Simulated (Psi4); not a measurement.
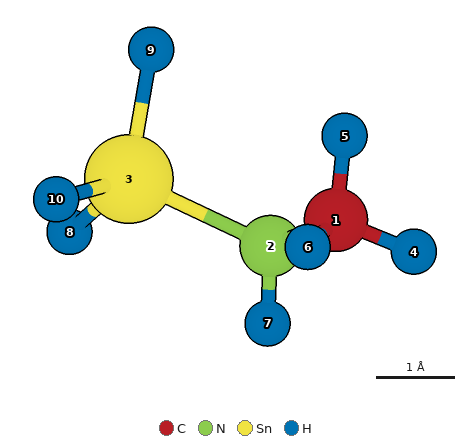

**Figure 1.** The input geometry (ball-and-stick view, seen at a tilt; atoms are numbered from 1 in the order of the input). Sticks mark near contacts.

**CH₇NSn: single-point calculation**

The run: single-point calculation of CH₇NSn. Method and program: wB97X-D/def2-SVP, RKS, core potentials def2 (Psi4 1.11).

The geometry comes from this level: PBE0-D4/def2-TZVP.

## Input file (calc.in)
```
memory 1600 mb

molecule {
  0 1
  C     -0.898400     0.758000    -0.879200
  N     -0.343000    -0.532900    -0.516500
  Sn     0.897300    -0.629400     1.085100
  H     -1.664200     0.637600    -1.652700
  H     -1.396800     1.201100    -0.011700
  H     -0.168200     1.494600    -1.247500
  H      0.037300    -1.004000    -1.326200
  H      1.451700    -2.239000     1.169900
  H     -0.052600    -0.195500     2.433700
  H      2.220200     0.458400     0.948000
  units angstrom
  symmetry c1
}

set basis def2-SVP
set scf_type df
set guess huckel

result, w = energy("wb97x-d", return_wfn=True)
```

Launch command:
```bash
psi4 -i calc.in -o calc.out -n 1
```

## Log
```
Psi4 1.11 release

   => Loading Basis Set <=

    Name: DEF2-SVP
    Role: ORBITAL
    Keyword: BASIS

    !!!  WARNING: ECP capability is in beta. Please check occupations closely.  !!!

   => WB97X-D: Empirical Dispersion <=

    Chai and Head-Gordon Dispersion Correction

        s6 =       1.000000

         ---------------------------------------------------------
                                   SCF
                              RKS Reference
                        1 Threads,   1525 MiB Core
         ---------------------------------------------------------

  ==> Geometry <==

    Molecular point group: c1
    Full point group: C1

    Geometry (in Angstrom), charge = 0, multiplicity = 1:

       Center              X                  Y                   Z               Mass
    ------------   -----------------  -----------------  -----------------  -----------------
         C           -1.502709001194     1.238365426321    -1.615593873954    12.000000000000
         N           -0.947309001194    -0.052534573679    -1.252893873954    14.003074004430
         SN           0.292990998806    -0.149034573679     0.348706126046   119.902201630000
         H           -2.268509001194     1.117965426321    -2.389093873954     1.007825032230
         H           -2.001109001194     1.681465426321    -0.748093873954     1.007825032230
         H           -0.772509001194     1.974965426321    -1.983893873954     1.007825032230
         H           -0.567009001194    -0.523634573679    -2.062593873954     1.007825032230
         H            0.847390998806    -1.758634573679     0.433506126046     1.007825032230
         H           -0.656909001194     0.284865426321     1.697306126046     1.007825032230
         H            1.615890998806     0.938765426321     0.211606126046     1.007825032230

  Running in c1 symmetry.

  Rotational constants: A =      0.80890  B =      0.10031  C =      0.09519 [cm^-1]
  Rotational constants: A =  24250.06463  B =   3007.33491  C =   2853.67145 [MHz]
  Nuclear repulsion =  142.870733366301579

  Charge       = 0
  Multiplicity = 1
  Electrons    = 42
  Nalpha       = 21
  Nbeta        = 21

  ==> Algorithm <==

  SCF Algorithm Type is DF.
  DIIS enabled.
  MOM disabled.
  Fractional occupation disabled.
  Guess Type is HUCKEL.
  Energy threshold   = 1.00e-06
  Density threshold  = 1.00e-06
  Integral threshold = 1.00e-12

  ==> Primary Basis <==

  Basis Set: DEF2-SVP
    Blend: DEF2-SVP
    Number of shells: 43
    Number of basis functions: 89
    Number of Cartesian functions: 93
    Spherical Harmonics?: true
    Max angular momentum: 2

  Core potential: DEF2-SVP
    Number of shells: 4
    Number of ECP primitives: 18
    Number of ECP core electrons: 28
    Max angular momentum: 3

  ==> DFT Potential <==

   => LibXC <=

    Version 7.1.2

   => Composite Functional: WB97X-D <=

    wB97X-D Hyb-GGA Exchange-Correlation Functional

    Deriv               =              1
    GGA                 =           TRUE
    Meta                =          FALSE

    Exchange Hybrid     =           TRUE
    MP2 Hybrid          =          FALSE

   => Exchange-Correlation Functionals <=

    1.0000   wB97X-D range-separated functional

   => Exact (HF) Exchange <=

    0.7780            HF,LR [omega = 0.2000]
    0.2220               HF

   => LibXC Density Thresholds  <==

    XC_HYB_GGA_XC_WB97X_D:  1.00E-14

   => Molecular Quadrature <=

    Radial Scheme          =       TREUTLER
    Pruning Scheme         =           NONE
    Nuclear Scheme         =       TREUTLER

    Blocking Scheme        =         OCTREE
    BS radius alpha        =              1
    Pruning alpha          =              1
    Radial Points          =             75
    Spherical Points       =            302
    Total Points           =         216053
    Total Blocks           =           1663
    Max Points             =            256
    Max Functions          =             89
    Weights Tolerance      =       1.00E-15

   => Loading Basis Set <=

    Name: (DEF2-SVP AUX)
    Role: JKFIT
    Keyword: DF_BASIS_SCF

  ==> Integral Setup <==

  DFHelper Memory: AOs need 0.091 GiB; user supplied 0.669 GiB.
  SCF_SUBTYPE=INCORE selected. In-core MEM_DF algorithm will be used.
  Using in-core AOs.

  ==> MemDFJK: Density-Fitted J/K Matrices <==

    J tasked:                   Yes
    K tasked:                   Yes
    wK tasked:                  Yes
    Omega:                2.000E-01
    Memory [MiB]:               684
    Algorithm:                 Core
    Schwarz Cutoff:           1E-12
    Mask sparsity (%):       1.1362
    Fitting Condition:        1E-10

   => Auxiliary Basis Set <=

  Basis Set: (DEF2-SVP AUX)
    Blend: DEF2-UNIVERSAL-JKFIT
    Number of shells: 138
    Number of basis functions: 496
    Number of Cartesian functions: 631
    Spherical Harmonics?: true
    Max angular momentum: 5

  Cached 100.0% of DFT collocation blocks in 0.449 [GiB].

  Minimum eigenvalue in the overlap matrix is 7.8513866323E-03.
  Reciprocal condition number of the overlap matrix is 1.4102289823E-03.
    Using symmetric orthogonalization.

  ==> Pre-Iterations <==

   -------------------------------------------------------
    Irrep   Nso     Nmo     Nalpha   Nbeta   Ndocc  Nsocc
   -------------------------------------------------------
     A         89      89      21      21      21       0
   -------------------------------------------------------
    Total      89      89      21      21      21       0
   -------------------------------------------------------

  ==> Iterations <==

                           Total Energy        Delta E     RMS |[F,P]|

   @DF-RKS iter   1:  -310.31407376275786   -3.10314e+02   1.90075e-02 ADIIS/DIIS
   @DF-RKS iter   2:  -311.16610092986951   -8.52027e-01   5.98443e-03 ADIIS/DIIS
   @DF-RKS iter   3:  -311.25641745252801   -9.03165e-02   3.46867e-03 ADIIS/DIIS
   @DF-RKS iter   4:  -311.29855471710334   -4.21373e-02   7.13206e-04 ADIIS/DIIS
   @DF-RKS iter   5:  -311.30024640629944   -1.69169e-03   2.00150e-04 ADIIS/DIIS
   @DF-RKS iter   6:  -311.30046194518371   -2.15539e-04   6.19999e-05 DIIS
   @DF-RKS iter   7:  -311.30048295492725   -2.10097e-05   1.09452e-05 DIIS
   @DF-RKS iter   8:  -311.30048441223357   -1.45731e-06   3.28162e-06 DIIS
   @DF-RKS iter   9:  -311.30048459883210   -1.86599e-07   7.76301e-07 DIIS
  Energy and wave function converged.

  ==> Post-Iterations <==

   Electrons on quadrature grid:
      Ntotal   =   42.0000279762 ; deviation = 2.798e-05

    Orbital Energies [Eh]
    ---------------------

    Doubly Occupied:

       1A    -14.416335     2A    -10.314382     3A     -5.208371
       4A     -3.545602     5A     -3.545020     6A     -3.544253
       7A     -1.120863     8A     -1.116146     9A     -1.115136
      10A     -1.111321    11A     -1.111254    12A     -0.940660
      13A     -0.737187    14A     -0.609071    15A     -0.543603
      16A     -0.503529    17A     -0.481744    18A     -0.410720
      19A     -0.402526    20A     -0.393361    21A     -0.300905

    Virtual:

      22A      0.077654    23A      0.109166    24A      0.117850
      25A      0.128562    26A      0.169300    27A      0.194714
      28A      0.222120    29A      0.229739    30A      0.272919
      31A      0.287735    32A      0.298660    33A      0.333287
      34A      0.375870    35A      0.398223    36A      0.433268
      37A      0.518854    38A      0.535753    39A      0.562077
      40A      0.583059    41A      0.594754    42A      0.675212
      43A      0.718877    44A      0.757689    45A      0.762528
      46A      0.787136    47A      0.816963    48A      0.830383
      49A      0.856463    50A      0.921450    51A      0.956999
      52A      1.006135    53A      1.063812    54A      1.216376
      55A      1.303578    56A      1.417628    57A      1.460668
      58A      1.561043    59A      1.602096    60A      1.627364
      61A      1.630538    62A      1.665789    63A      1.721529
      64A      1.762809    65A      1.780316    66A      1.845213
      67A      1.875228    68A      1.899652    69A      1.915044
      70A      1.987615    71A      2.010723    72A      2.020431
      73A      2.070448    74A      2.199323    75A      2.315397
      76A      2.378998    77A      2.442274    78A      2.641656
      79A      2.684429    80A      2.744939    81A      2.763145
      82A      3.016166    83A      3.064497    84A      3.109748
      85A      3.407231    86A     15.115451    87A     15.196890
      88A     15.623952    89A     52.583739

    Final Occupation by Irrep:
              A
    DOCC [    21 ]
    NA   [    21 ]
    NB   [    21 ]

  @DF-RKS Final Energy:  -311.30048459883210

   => Energetics <=

    Nuclear Repulsion Energy =            142.8707333663015788
    One-Electron Energy =                -790.3951339202285453
    Two-Electron Energy =                 358.7649655243963025
    DFT Exchange-Correlation Energy =     -22.5376607147971342
    Empirical Dispersion Energy =          -0.0033888545042967
    VV10 Nonlocal Energy =                  0.0000000000000000
    Total Energy =                       -311.3004845988320994

Computation Completed

Properties will be evaluated at   0.000000,   0.000000,   0.000000 [a0]

Properties computed using the SCF density matrix

 Multipole Moments:

 ------------------------------------------------------------------------------------
     Multipole            Electronic (a.u.)      Nuclear  (a.u.)        Total (a.u.)
 ------------------------------------------------------------------------------------

 L = 1.  Multiply by 2.5417464519 to convert [e a0] to [Debye]
 Dipole X            :         24.7984213          -24.5747129            0.2237084
 Dipole Y            :        -14.0498767           14.1719026            0.1220260
 Dipole Z            :         29.3228156          -29.5431141           -0.2202985
 Magnitude           :                                                    0.3368489

 ------------------------------------------------------------------------------------

	total time  =          8 seconds =       0.13 minutes

    Psi4 run time: 0:00:08.72
```

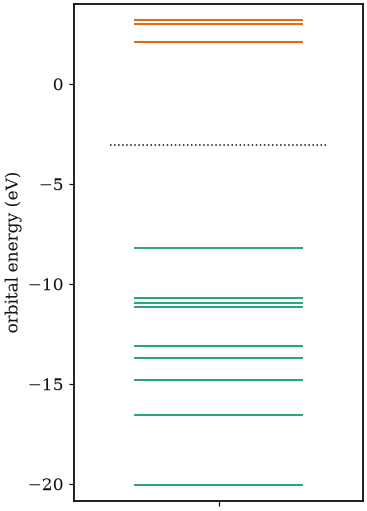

**Figure 2.** Orbital energies near the frontier; the dotted line parts filled from empty levels, and levels within 0.02 eV of each other stand side by side. Highest filled −8.19 eV, lowest empty 2.11 eV, 10.30 eV apart.

## Summary

- outcome: converged
- total energy: −311.300485 hartree
- dispersion energy: −0.003389 hartree
- basis functions: 89
- HOMO: −8.19 eV
- LUMO: 2.11 eV
- dipole moment: 0.86 D
- hardware: 1 thread of Intel Xeon @ 2.90GHz (Ice Lake), 64 GiB of memory available, shared host
- wall time: 11 s
- peak memory: 0.77 GiB
